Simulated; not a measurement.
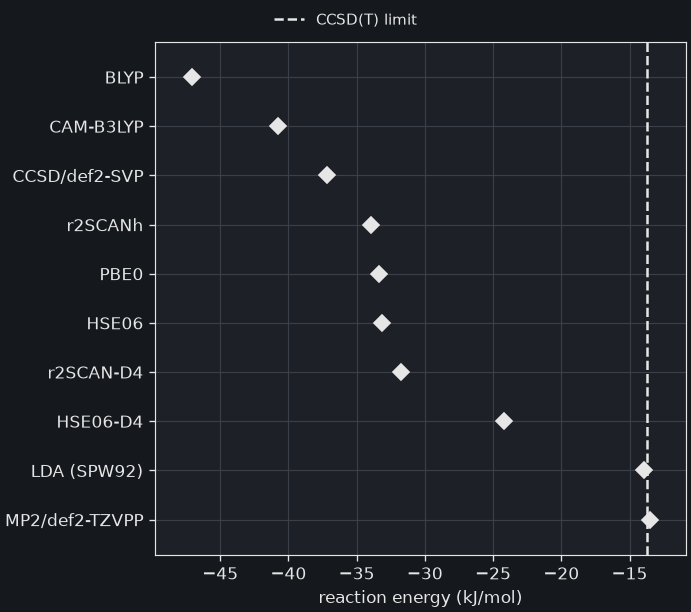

Electronic reaction energy of C₂H₆Cl₂GaN (C[N](C)[Ga]([Cl])[Cl]) + HF (F) → GaCl₂F ([F][Ga]([Cl])[Cl]) + C₂H₇N (CNC) (SMILES in brackets) at several levels (functionals in def2-TZVPP unless a basis is named), isolated molecules at PBE0-D4 triple-zeta geometries, minima by their frequencies, no zero-point or thermal terms. The line is frozen-core CCSD(T) at the basis limit (MP2 extrapolated from triple and quadruple zeta, plus CCSD(T) less MP2 in a smaller set). No dispersion term is added to BLYP, CAM-B3LYP, r2SCANh, PBE0 and HSE06. The distance of CCSD/def2-SVP and MP2/def2-TZVPP to the limit includes basis error. The limit lies 6.4 kJ/mol from CCSD(T)/def2-TZVPP, so the line itself is uncertain by a part of that.

Which level comes closest to the line (CCSD(T) limit), and which misses most?

Closest MP2/def2-TZVPP (−13.5 kJ/mol), against −13.7 kJ/mol; farthest BLYP (−47.1 kJ/mol).

What do zero-point energy and temperature add?

Zero-point change 7.5 kJ/mol; at 298.15 K and 1 bar the CCSD(T) limit plus thermal terms gives an enthalpy of reaction of −10.5 and a free energy of −17.8 kJ/mol (harmonic PBE0-D4 modes, ideal gas).

Note: no scalar relativity up to krypton; outer-core shells are correlated without core-valence functions, which makes the correlated values less sure; one conformer of each flexible molecule.
